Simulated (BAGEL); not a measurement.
**SiH2SF (SMILES F[SiH2][S]) at ROHF/def2-SVPD (density fitting with qzvpp-jkfit)**

What is the energy change on altering one bond length of SiH2SF at ROHF/def2-SVPD (density fitting with qzvpp-jkfit)? 

Program for the calculation: BAGEL 1.2.2.

### 1 Starting point

The species is SiH2SF (5 atoms), meant as a doublet with charge 0. As SMILES, `F[SiH2][S]`. Geometry: relaxed at PBE0-D4/def2-TZVP.

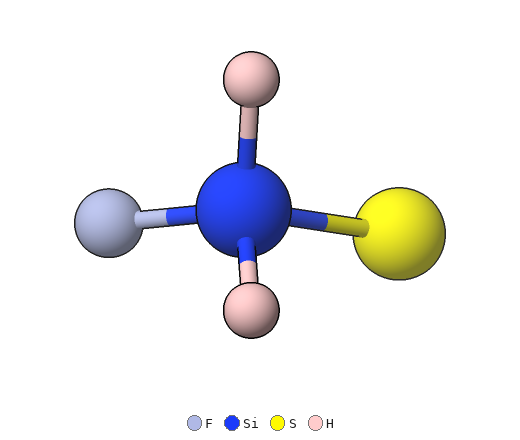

Viewed from a chosen angle; fluorine light blue, silicon blue, sulfur yellow, hydrogen pink.

### 2 The energy at ROHF/def2-SVPD (density fitting with qzvpp-jkfit)

File input.json:

```json
{ "bagel" : [

{
  "title" : "molecule",
  "basis" : "def2-svpd.json",
  "df_basis" : "qzvpp-jkfit",
  "angstrom" : true,
  "geometry" : [
    { "atom" : "F", "xyz" : [   -0.324300,   -0.023300,    1.585400 ] },
    { "atom" : "Si", "xyz" : [    0.086000,   -0.081000,    0.044500 ] },
    { "atom" : "S", "xyz" : [   -1.148000,    1.061300,   -1.211000 ] },
    { "atom" : "H", "xyz" : [   -0.023500,   -1.493100,   -0.391000 ] },
    { "atom" : "H", "xyz" : [    1.459700,    0.462600,   -0.069300 ] }
  ]
},
{ "title" : "rohf", "nopen" : 1 },
{ "title" : "print", "file" : "orbitals.molden", "orbitals" : true }

]}
```

The basis set def2-SVPD is read from a file made from the Basis Set Exchange's data (not shown).

Run with:

```bash
$ BAGEL_NUM_THREADS=1 BAGEL input.json > input.out
```

The log of the run:

```text
* using 1 threads per process

  ===============================================================
  ===============================================================

  *** Geometry ***

  { "atom" : "F", "xyz" : [     -0.612838,     -0.044031,      2.995972 ] },
  { "atom" : "Si", "xyz" : [      0.162516,     -0.153068,      0.084093 ] },
  { "atom" : "S", "xyz" : [     -2.169406,      2.005566,     -2.288458 ] },
  { "atom" : "H", "xyz" : [     -0.044409,     -2.821550,     -0.738883 ] },
  { "atom" : "H", "xyz" : [      2.758433,      0.874187,     -0.130958 ] },

  Number of auxiliary basis functions:      369

  Since a DF basis is specified, we compute 2- and 3-index integrals:
    o Being stored without compression. Storage requirement is 0.024 GB

  Number of basis functions:       90
  Number of electrons      :       41

    * METHOD: MOLECULE                             0.12

  *** Open-shell HF ***

  === Nuclear Repulsion ===
   142.6437017366

      * DIIS with orbital gradients will be used.

  === ROHF iteration (def2-svpd.json) ===
      0       -786.57731161          0.04203226           0.10
      1       -786.73294677          0.03192519           0.10
      2       -786.79987737          0.01857703           0.10
      3       -786.83925898          0.00189723           0.10
      4       -786.84042939          0.00050229           0.10
      5       -786.84056231          0.00012306           0.10
      6       -786.84057906          0.00002060           0.10
      7       -786.84058137          0.00000477           0.10
      8       -786.84058153          0.00000171           0.10
      9       -786.84058155          0.00000061           0.10
     10       -786.84058154          0.00000021           0.10
     11       -786.84058153          0.00000008           0.10
     12       -786.84058153          0.00000003           0.10
     13       -786.84058153          0.00000001           0.10
     14       -786.84058153          0.00000001           0.10
    * SCF iteration converged.

    * S^2 (ROHF) is 0.7500

    * Permanent dipole moment:
           (   -0.334175,     0.196082,     0.348131) a.u.

    * METHOD: ROHF                                 1.68

    * METHOD: PRINT                                0.01

  ===============================================================
```

It took 2 s on 1 thread of Arm Neoverse V2, shared host; peak memory 0.097 GiB.

### 3 The distorted shape at the same level

File input.json:

```json
{ "bagel" : [

{
  "title" : "molecule",
  "basis" : "def2-svpd.json",
  "df_basis" : "qzvpp-jkfit",
  "angstrom" : true,
  "geometry" : [
    { "atom" : "F", "xyz" : [      -0.530372,      -0.104847,       1.602471 ] },
    { "atom" : "Si", "xyz" : [      -0.120072,      -0.162547,       0.061571 ] },
    { "atom" : "S", "xyz" : [      -1.354072,       0.979753,      -1.193929 ] },
    { "atom" : "H", "xyz" : [      -0.229572,      -1.574647,      -0.373929 ] },
    { "atom" : "H", "xyz" : [       1.459700,       0.462600,      -0.069300 ] }
  ]
},

{
  "title" : "rohf",
  "charge" : 0,
  "nopen" : 1
},

{
  "title" : "print",
  "file" : "orbitals.molden",
  "orbitals" : true
}

]}
```

The basis set def2-SVPD is read from a file made from the Basis Set Exchange's data (not shown).

Run with:

```bash
$ BAGEL_NUM_THREADS=1 BAGEL input.json > input.out
```

The log of the run:

```text
* using 1 threads per process

  ===============================================================
  ===============================================================

  *** Geometry ***

  { "atom" : "F", "xyz" : [     -1.002258,     -0.198132,      3.028231 ] },
  { "atom" : "Si", "xyz" : [     -0.226903,     -0.307169,      0.116352 ] },
  { "atom" : "S", "xyz" : [     -2.558825,      1.851465,     -2.256199 ] },
  { "atom" : "H", "xyz" : [     -0.433828,     -2.975652,     -0.706623 ] },
  { "atom" : "H", "xyz" : [      2.758433,      0.874187,     -0.130958 ] },

  Number of auxiliary basis functions:      369

  Since a DF basis is specified, we compute 2- and 3-index integrals:
    o Being stored without compression. Storage requirement is 0.024 GB

  Number of basis functions:       90
  Number of electrons      :       41

    * METHOD: MOLECULE                             0.12

  *** Open-shell HF ***

  === Nuclear Repulsion ===
   141.6909273443

      * DIIS with orbital gradients will be used.

  === ROHF iteration (def2-svpd.json) ===
      0       -786.54714766          0.04223079           0.10
      1       -786.70818853          0.03246905           0.11
      2       -786.78166071          0.01887752           0.10
      3       -786.82352508          0.00216572           0.10
      4       -786.82543670          0.00068502           0.10
      5       -786.82571984          0.00019714           0.10
      6       -786.82576490          0.00008306           0.10
      7       -786.82577563          0.00005812           0.10
      8       -786.82578202          0.00003451           0.10
      9       -786.82578505          0.00001852           0.10
     10       -786.82578558          0.00001544           0.10
     11       -786.82578605          0.00001404           0.10
     12       -786.82578654          0.00001325           0.10
     13       -786.82578719          0.00001253           0.10
     14       -786.82578903          0.00001031           0.10
     15       -786.82579113          0.00000680           0.10
     16       -786.82579225          0.00000502           0.10
     17       -786.82579262          0.00000370           0.10
     18       -786.82579280          0.00000204           0.10
     19       -786.82579294          0.00000137           0.10
     20       -786.82579297          0.00000075           0.10
     21       -786.82579299          0.00000034           0.10
     22       -786.82579299          0.00000009           0.10
     23       -786.82579299          0.00000005           0.10
     24       -786.82579299          0.00000003           0.10
     25       -786.82579299          0.00000001           0.10
     26       -786.82579299          0.00000001           0.10
    * SCF iteration converged.

    * S^2 (ROHF) is 0.7500

    * Permanent dipole moment:
           (   -0.213430,     0.229346,     0.355532) a.u.

    * METHOD: ROHF                                 2.94

    * METHOD: PRINT                                0.01

  ===============================================================
```

It took 3.3 s on 1 thread of Arm Neoverse V2, shared host; peak memory 0.096 GiB.

### 4 Outcome

Level: ROHF/def2-SVPD (density fitting with qzvpp-jkfit).

```
                                                          quantity          value
                                         first shape: total energy  -786.84058 Eh
                                        first shape: dipole moment         1.32 D
                                                 first shape: ⟨S²⟩          0.750
                                     distorted shape: total energy  -786.82579 Eh
                                    distorted shape: dipole moment         1.20 D
                                             distorted shape: ⟨S²⟩          0.750
energy change with the Si2–H5 bond stretched from 1.482 to 1.704 Å       0.402 eV
```

In words: With the Si2–H5 bond stretched from 1.482 to 1.704 Å the energy rises by 0.40 eV (38.8 kJ/mol). The first shape isn't relaxed at this level, so the change isn't measured from a minimum.
